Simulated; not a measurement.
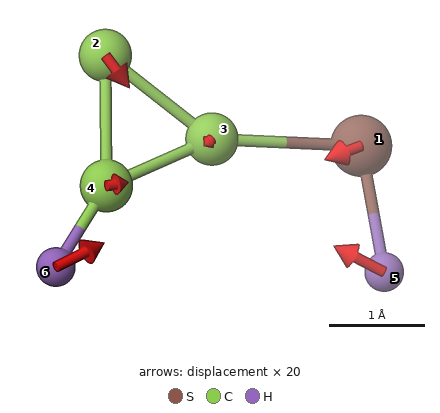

This is a relaxation of C$_{3}$H$_{2}$S. The starting structure is drawn; red arrows show the displacements, magnified 20 times. The two geometries are superimposed by the best rigid fit.

The picture is a ball-and-stick view, seen at a tilt.



Method: RKS PBE0-D4/def2-TZVP. Settings: force threshold 0.005 eV/Å; at most 200 steps.

Describe the change and its energy.

Answer. The energy falls by 0.95 kcal/mol in 4 geometry steps. The largest force component goes from 0.97 to 0.0038 eV/Å. H6 moves most after the best rigid fit: 0.032 Å. By element the largest moves are H 0.032 Å, S 0.023 Å, C 0.022 Å. Among the contacts that change: C2–C3 1.449 → 1.427 Å, S1–H5 1.370 → 1.347 Å, C2–C4 1.413 → 1.393 Å, C3–C4 1.351 → 1.332 Å.

Cost: the PBE0-D4/def2-TZVP run behind this (6 atoms in its input) took 17 s of wall time on 2 threads of Intel Xeon Platinum 8259CL. The host was shared, and the program was a development build.
